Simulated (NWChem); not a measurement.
# Energy and gradient calculation, with input and output: B₂H₄F₂

The run: energy and gradient calculation of B₂H₄F₂. Method and program: HF/cc-pVDZ, RHF (NWChem 7.3.0).

The geometry comes from this level: PBE0-D4/def2-TZVP.

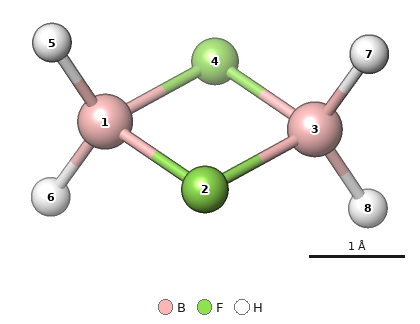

Figure 1. The structure (ball-and-stick view, seen at a tilt; atoms are numbered from 1 in the order of the input). Bond lengths as drawn: B–F 1.54 Å and B–H 1.19 Å.

### The input
```python
from ase import Atoms
from ase.calculators.nwchem import NWChem

molecule = Atoms(['B', 'F', 'B', 'F', 'H', 'H', 'H', 'H'], positions=[
    [-0.488000, 0.947300, -0.293800],
    [0.637300, 0.536000, 0.670600],
    [0.488000, -0.947200, 0.293900],
    [-0.636800, -0.535900, -0.671100],
    [-0.036000, 1.557300, -1.210300],
    [-1.440200, 1.308400, 0.322000],
    [1.440200, -1.309100, -0.321600],
    [0.035400, -1.556800, 1.210300],
])

calc = NWChem(
    label='nw',
    theory='scf',
    memory='2200 mb',
    basis='cc-pVDZ',
    basispar='spherical bse',
    scf={'nopen': '0', 'rhf': None, 'thresh': '1e-08', 'maxiter': '80', 'print': 'low'},
)
molecule.calc = calc

forces = molecule.get_forces()
e = molecule.get_potential_energy()
print(f"E = {e:.6f} eV")
print("forces (eV/A):")
for s, f in zip(molecule.symbols, forces):
    print(f"{s:2s} {f[0]:10.5f} {f[1]:10.5f} {f[2]:10.5f}")
```

### File nw.nwi
```
title "nw"

permanent_dir nw

scratch_dir nw

start nw

geometry units angstrom nocenter noautosym noautoz
  B  -4.8799999999999999e-01 9.4730000000000003e-01 -2.9380000000000001e-01
  F  6.3729999999999998e-01 5.3600000000000003e-01 6.7059999999999997e-01
  B  4.8799999999999999e-01 -9.4720000000000004e-01 2.9389999999999999e-01
  F  -6.3680000000000003e-01 -5.3590000000000004e-01 -6.7110000000000003e-01
  H  -3.5999999999999997e-02 1.5572999999999999e+00 -1.2102999999999999e+00
  H  -1.4401999999999999e+00 1.3084000000000000e+00 3.2200000000000001e-01
  H  1.4401999999999999e+00 -1.3090999999999999e+00 -3.2160000000000000e-01
  H  3.5400000000000001e-02 -1.5568000000000000e+00 1.2102999999999999e+00
end

memory 2200 mb

basis spherical bse noprint
   * library cc-pVDZ
end

scf
  nopen 0
  rhf
  thresh 1e-08
  maxiter 80
  print low
end

task scf gradient
```

Machine: 1 thread of Intel Xeon (Granite Rapids), 32 GiB of memory available, shared host.

Launched with:
```bash
export ASE_NWCHEM_COMMAND="nwchem PREFIX.nwi > PREFIX.nwo"
python run.py
```

### The program's output
```
E = -6820.103512 eV
forces (eV/A):
B    -0.49633    0.96458   -0.30061
F     0.11884    0.10166    0.12604
B     0.49818   -0.96694    0.29568
F    -0.11914   -0.10053   -0.12490
H     0.02021   -0.01481   -0.00668
H    -0.00298   -0.01867    0.01841
H     0.00185    0.01980   -0.01656
H    -0.02057    0.01491    0.00859
```

### Results in brief

| quantity | value |
| --- | --- |
| outcome | converged |
| total energy | −250.634183 hartree |
| basis functions | 76 |
| largest force | 1.127 eV/Å |
| wall time | 11 s |
| peak memory | 0.099 GiB |
